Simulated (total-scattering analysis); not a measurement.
# Liquid Cu₄₃Ta₅₇: partial g(r) and coordination numbers

600 atoms of liquid Cu₄₃Ta₅₇ at 3000 K were simulated by classical molecular dynamics, EAM Cu-Ta potential (Zhou, Johnson and Wadley, Phys. Rev. B 69, 144113 (2004)). The density is 12.68 g/cm³. All curves are averages over 8.0 ps. How it was made: 600 atoms placed at random at 12.7 g/cm³, melted at 4440 K for 8 ps, cooled at 50 K/ps. Whether it lies above its melting point isn't tested.

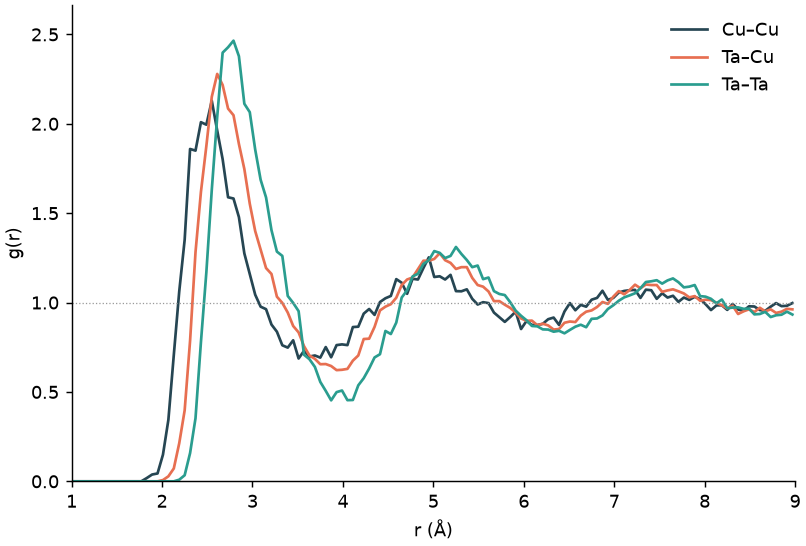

The Cu–Cu curve has its first peak at 2.53 Å and its first minimum at 3.70 Å. Counting up to there gives 5.07 Cu atoms around each Cu. g(r) doesn't fall to zero there (it stays at 0.71), so the count depends somewhat on where the shell is taken to end. At larger r the curves settle towards 1, since the order is only local. Where g is still large at the end of a shell, the count depends much on where that end is set.

| pair a–b | first peak (Å) | end of the first shell (Å) | g there | b around a | a around b |
| --- | --- | --- | --- | --- | --- |
| Cu–Cu | 2.53 | 3.70 | 0.71 | 5.07 | 5.07 |
| Ta–Cu | 2.60 | 3.98 | 0.63 | 6.30 | 8.24 |
| Ta–Ta | 2.76 | 4.06 | 0.48 | 8.64 | 8.64 |

Cost of the run (LAMMPS, dynamics of 25988 steps in all, Ta17Cu13, 600 atoms): 29 s of wall time on 1 thread of Arm Neoverse V1, shared host.
